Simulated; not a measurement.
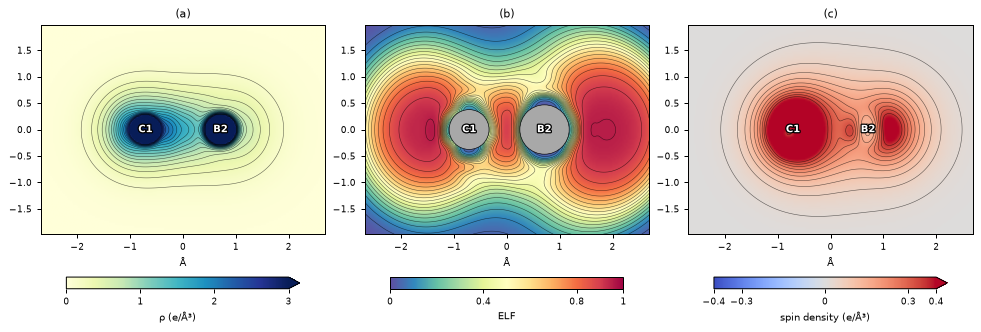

The picture shows: BC (charge −1, triplet). (a) electron density; (b) electron localisation function; (c) spin density on a plane that holds the molecular axis. Grey discs cover the atomic cores in the ELF map.

Geometry: PBE0-D3(BJ)/def2-SVPD.

The calculation used isolated molecule in a Gaussian basis; Kohn-Sham density functional theory, functional PBE0.

```json
{"atom": "C", "x (Å)": "0.0000", "y (Å)": "0.0000", "z (Å)": "-0.7133"}
{"atom": "B", "x (Å)": "0.0000", "y (Å)": "0.0000", "z (Å)": "0.7133"}
```

What does the map show?

Atoms in the plane: C and B.
C–B (1.43 Å): ρ is about 1.6 e/Å³ halfway; the ELF peaks at about 0.90 between the atoms, as expected for localised, covalent bonding.
The ELF also peaks beside C1 and B2, away from the bonds: non-bonding electrons, paired or unpaired.
The unpaired spin (2 electrons) lies mostly on B2 (about 1.0) and C1 (about 1.0), in electrons by Hirshfeld's partition.

Run time: the run behind this (2 atoms in its input) needed 2.5 s on one thread of Arm Neoverse V1. The command was `dft run input.yaml --threads 1 --pin off --max-ram 2610MiB --events-out events.jsonl --progress --plain --runs-dir runs`. The host was shared, and the program was a development build.
